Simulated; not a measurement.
# Hf2Br: structure types compared, part 3 of 4

Aim: relax 2 candidate structures of Hf2Br by the same steps and rank them by energy.

DFT PBE, scalar-relativistic, plane waves, PAW.

## Step 4: A loose first relaxation (candidate A)

File input.yaml:

```yaml
crystal:
  lattice:
    - [5.2057957298, 0.0, 0.0]
    - [-2.6028978649, 4.5083513489, 0.0]
    - [0.0, 0.0, 3.0717414976]
  atoms:
    - { symbol: Hf, position: [0.3333333333, 0.6666666667, 0.5] }
    - { symbol: Hf, position: [0.6666666667, 0.3333333333, 0.5] }
    - { symbol: Br, position: [0.0, 0.0, 0.0] }
basis:
  ecutwfc: 420
kpoints:
  mp_grid: { grid: [6, 6, 6] }
hamiltonian:
  xc: pbe
scf:
  occupations: { method: gaussian, width: 0.1 }
  lower_state_search: "off"
output:
  forces: true
  stress: true
  eigenvalues: true
relax:
  adjacent_minimum: "off"
  f_tol: 0.04
  max_steps: 70
  cell: { stress_tol: 0.4 }
```

On the command line:

```console
> dft run input.yaml --threads 1 --pin off --max-ram 2560MiB --backend cpu --events-out ev --progress --plain --runs-dir out
```

Log, shortened:

```text
Warning: RAYON_NUM_THREADS=1 ignored (pool sized by the plan → 1); use --threads N
[...]
Pseudopotentials: kind: paw
Pseudopotential: Hf, paw, valence charge 26, recommended cutoff 420 eV (normal), Hf.paw
Pseudopotential: Br, paw, valence charge 7, recommended cutoff 420 eV (normal), Br.paw
Functional definition: PBE
[...]
Crystal: 3 atoms, lattice volume = 72.092 Å³
[...]
  F+E_penalty+E_count = -34223.67780099 eV   max|allowed force component| = 2.776e-17 eV/Å   (the final SCF, on the basis selected at the relaxed cell)
  cell:  # Å, volume = 72.0233 Å³
    - [5.187885209975792, 0.0, 0.0]
    - [-2.593942604987896, 4.492840383756602, 2.0951936693719708e-19]
    - [0.0, 1.4275491951786744e-19, 3.0900247442161546]
  atoms:
    - { symbol: Hf, position: [0.3333333333333333, 0.6666666666666666, 0.5] }
    - { symbol: Hf, position: [0.6666666666666666, 0.3333333333333333, 0.5] }
    - { symbol: Br, position: [-6.26232344774066e-37, 0.0, 0.0] }
```

Run time: 13 s. Hardware: 1 thread of Arm Neoverse V1, shared host; peak memory 0.37 GiB.

The steps of the relaxation:

```
step  E - E(step 1) (eV/cell)  largest force component (eV/Å)  pressure (GPa)  volume (Å³)
   1                   0.0000                          0.0000           -0.04        72.09
   2                  -0.0008                          0.0000           -0.09        72.02
   3                  -0.0008                          0.0000           -0.09        72.02
```

Step 1 is the start. Step 3 repeats the geometry before it on a plane-wave basis chosen anew for that cell, so its energy need not be comparable with the rows above.

|  | before | after | change |
| --- | --- | --- | --- |
| a (Å) | 5.206 | 5.188 | -0.3 % |
| b (Å) | 5.206 | 5.188 | -0.3 % |
| c (Å) | 3.072 | 3.090 | +0.6 % |
| volume (Å³/atom) | 24.03 | 24.01 | -0.1 % |
| shortest distance (Å) | 3.006 | 2.995 | -0.3 % |
| space group (0.01 Å) | P6/mmm | P6/mmm | same |

Forces and stress were held to the start's 24 operations: a distortion of lower symmetry was not tested.

## Step 5: Relaxing cell and atoms (candidate A)

File input.yaml:

```yaml
crystal:
  lattice:
    - [5.18788521, 0.0, 0.0]
    - [-2.593942605, 4.4928403838, 0.0]
    - [0.0, 0.0, 3.0900247442]
  atoms:
    - { symbol: Hf, position: [0.3333333333, 0.6666666667, 0.5] }
    - { symbol: Hf, position: [0.6666666667, 0.3333333333, 0.5] }
    - { symbol: Br, position: [0.0, 0.0, 0.0] }
basis:
  ecutwfc: 420
kpoints:
  mp_grid: { grid: [12, 12, 16] }
hamiltonian:
  xc: pbe
scf:
  occupations: { method: gaussian, width: 0.1 }
output:
  forces: true
  stress: true
  eigenvalues: true
relax:
  adjacent_minimum: "off"
  f_tol: 0.01
  max_steps: 80
  cell: { stress_tol: 0.05 }
```

On the command line:

```console
> dft run input.yaml --threads 1 --pin off --max-ram 2560MiB --backend cpu --events-out ev --progress --plain --runs-dir out
```

Log, shortened:

```text
Warning: RAYON_NUM_THREADS=1 ignored (pool sized by the plan → 1); use --threads N
[...]
[... 4 set-up lines as earlier in the session ...]
[...]
Crystal: 3 atoms, lattice volume = 72.023 Å³
[...]
  cell:  # Å, volume = 71.6773 Å³
    - [5.19050540232933, -3.201929843402194e-33, 4.002412304252742e-34]
    - [-2.595252701164665, 4.495109536897568, 6.3176516044391185e-34]
    - [2.383929589028173e-34, 5.721431013667615e-34, 3.0720747369540407]
  atoms:
    - { symbol: Hf, position: [0.3333333333333333, 0.6666666666666666, 0.5] }
    - { symbol: Hf, position: [0.6666666666666666, 0.3333333333333333, 0.5] }
    - { symbol: Br, position: [-2.5952591836068295e-35, 1.6670362002021263e-35, 7.238752860189416e-86] }
```

It took 1.7 min on 1 thread of Arm Neoverse V1, shared host; peak memory 0.58 GiB.

Relaxation path:

```csv
step,E - E(step 1) (eV/cell),largest force component (eV/Å),pressure (GPa),volume (Å³)
1,0.0000,0.0000,-0.34,72.02
2,-0.0009,0.0000,0.25,71.42
3,-0.0013,0.0000,0.00,71.68
4,-0.0012,0.0000,0.00,71.68
```

Step 1 is the start. Step 4 repeats the geometry before it on a plane-wave basis chosen anew for that cell, so its energy need not be comparable with the rows above.

|  | before | after | change |
| --- | --- | --- | --- |
| a (Å) | 5.188 | 5.191 | +0.1 % |
| b (Å) | 5.188 | 5.191 | +0.1 % |
| c (Å) | 3.090 | 3.072 | -0.6 % |
| volume (Å³/atom) | 24.01 | 23.89 | -0.5 % |
| shortest distance (Å) | 2.995 | 2.997 | +0.1 % |
| space group (0.01 Å) | P6/mmm | P6/mmm | same |

Forces and stress were held to the start's 24 operations: a distortion of lower symmetry was not tested.

## Step 6: Candidate B: anti-fluorite type (Fm-3m, No. 225)

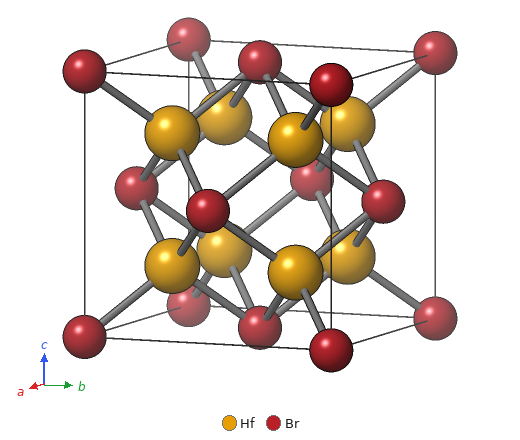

The start of candidate B, seen slightly off an axis (hafnium amber, bromine red); 1×1×1 cells, with atoms on the faces drawn twice.

```cif
data_structure
_symmetry_space_group_name_H-M 'Fm-3m'
_symmetry_Int_Tables_number 225
_cell_length_a 6.4579
_cell_length_b 6.4579
_cell_length_c 6.4579
_cell_angle_alpha 90.000
_cell_angle_beta 90.000
_cell_angle_gamma 90.000
_cell_volume 269.32
loop_
_atom_site_label
_atom_site_type_symbol
_atom_site_symmetry_multiplicity
_atom_site_Wyckoff_symbol
_atom_site_fract_x
_atom_site_fract_y
_atom_site_fract_z
_atom_site_occupancy
Hf1 Hf 8 c 0.25000 0.75000 0.75000 1
Br1 Br 4 a 0.00000 0.00000 0.00000 1
```

## Step 7: A first look at the start (candidate B)

File input.yaml:

```yaml
crystal:
  lattice:
    - [0.0, 3.2289567428, 3.2289567428]
    - [3.2289567428, 0.0, 3.2289567428]
    - [3.2289567428, 3.2289567428, 0.0]
  atoms:
    - { symbol: Hf, position: [0.25, 0.25, 0.25] }
    - { symbol: Hf, position: [0.75, 0.75, 0.75] }
    - { symbol: Br, position: [0.0, 0.0, 0.0] }
basis:
  ecutwfc: 420
kpoints:
  mp_grid: { grid: [6, 6, 6] }
hamiltonian:
  xc: pbe
scf:
  occupations: { method: gaussian, width: 0.1 }
  lower_state_search: "off"
output:
  forces: true
  stress: true
  eigenvalues: true
```

On the command line:

```console
> dft run input.yaml --threads 1 --pin off --max-ram 2560MiB --backend cpu --events-out ev --progress --plain --runs-dir out
```

Log, shortened:

```text
[...]
SCF converged after 6 iterations
Free energy (F): -34224.162104 eV
[...]
E sigma→0 (E₀):  -34224.155656 eV
Entropy (-TS):   -0.012895 eV (-4.298 meV/atom)
Fermi energy:    16.686823 eV
[...]
--- Forces (eV/Å), atoms counted from 1 ---
  atom   1  Hf     0.00000000     0.00000000     0.00000000
  atom   2  Hf    -0.00000000    -0.00000000     0.00000000
  atom   3  Br    -0.00000000     0.00000000    -0.00000000
[...]
--- Stress (GPa, compression-positive) ---
        2.127180      -0.000000       0.000000
        0.000000       2.127180       0.000000
        0.000000       0.000000       2.127180
  P = ⅓ Tr σ = 2.1272 GPa (21.272 kbar)
--- Band table (eV; the first three rows and the last of 16) ---
[...]
```

Run time: 2.2 s. Hardware: 1 thread of Arm Neoverse V1, shared host; peak memory 0.33 GiB.

The probe gives pressure 2.1 GPa, largest force 0.00 eV/Å, gap on this mesh none (metal). By this gap the next run takes a mesh of 12×12×12.

(Part 3 of 4 ends here.)
